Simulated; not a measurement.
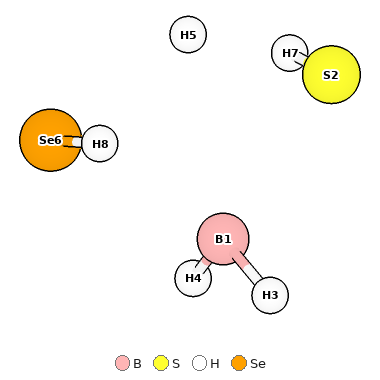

The system is the reacting system BH₅SSe (fragments BH₃S + H₂Se where the first distance is long, BH₃Se + H₂S where the second is long); the picture shows the reference structure. 
- The first coordinate is: distance B1–Se6 (bond that forms); the second: distance B1–S2 (bond that breaks).
- Relaxed at each point: all other coordinates.
- The grid has 10 × 10 points.
- Points are written as (first, second).
- Energies are in eV, from the lowest grid point.
- Energies and slopes of some neighbouring points disagree (a jump in structure or state, or too coarse a mesh). The reference is spin-restricted, so regions where a bond is pulled apart into radicals lie too high.
- Theory: RKS PBE-D4/def2-SVP.

Its coordinates:

```xyz
8

B    -0.7294   -0.5761   -0.1742
S     1.0819   -0.1466   -1.3557
H    -0.6207   -1.7049    0.2477
H    -1.6914   -0.1164   -0.7471
H     1.0957    0.8456    0.1340
Se   -0.2334    0.9174    1.6138
H     0.5273    0.8839   -2.0545
H     0.5700   -0.1029    2.3359
```

Range: distance B1–Se6 (bond that forms) from 1.836 to 3.036 Å; distance B1–S2 (bond that breaks) from 1.701 to 3.501 Å.

Q: What landscape does the calculation give?

A: The lowest grid point is at (2.412 Å, 1.816 Å). Some other grid points that lie below all their computed neighbours, which need not make them true minima: (2.019 Å, 2.354 Å) (0.05 eV higher). The highest grid point, (3.036 Å, 3.501 Å), lies 2.93 eV above the lowest.

```csv
"second ↓, first →",1.836,1.913,2.019,2.140,2.271,2.412,2.559,2.712,2.872,3.036
3.501,0.28,0.21,0.29,0.51,0.86,1.27,1.70,2.13,2.55,2.93
3.255,0.26,0.19,0.25,0.47,0.80,1.20,1.62,2.04,2.44,2.80
3.016,0.24,0.16,0.21,0.42,0.74,1.12,1.51,1.91,2.29,2.64
2.785,0.23,0.13,0.16,0.35,0.65,1.01,1.38,1.75,2.10,2.41
2.564,0.22,0.10,0.11,0.28,0.55,0.88,1.22,1.54,1.83,1.97
2.354,0.22,0.08,0.05,0.19,0.43,0.73,1.02,1.20,1.30,1.39
2.157,0.88,0.64,0.48,0.43,0.46,0.52,0.59,0.67,0.74,0.80
1.976,0.59,0.35,0.17,0.10,0.09,0.12,0.17,0.21,0.26,0.30
1.816,0.60,0.35,0.15,0.04,0.00,0.00,0.01,0.03,0.04,0.06
1.701,0.93,0.66,0.44,0.31,0.24,0.20,0.18,0.17,0.17,0.17
```

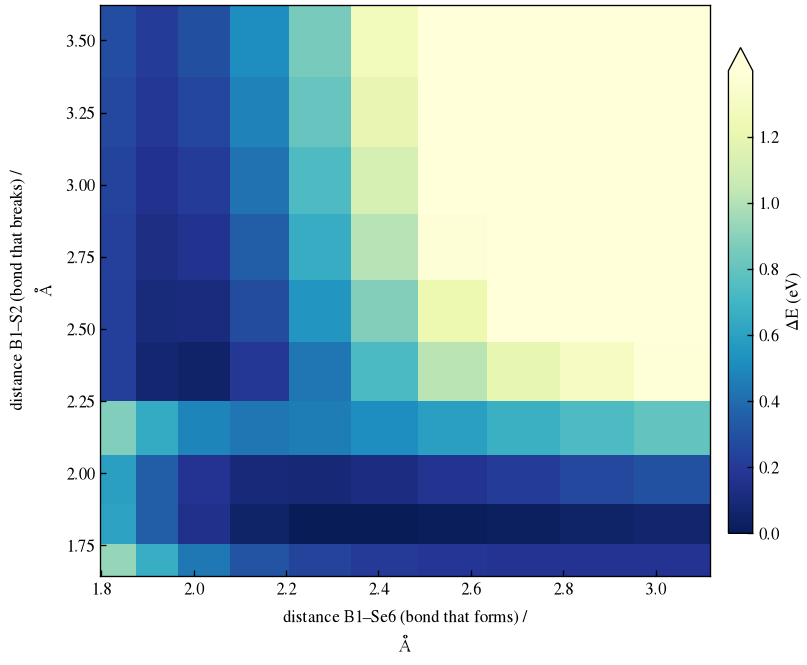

In the figure: one coloured cell a grid point, one colour for all values above the top of the scale.

Time for the 100 points that were run: 26 min on 1 thread of Intel(R) Xeon(R) 6975P-C (Granite Rapids), on a shared host.
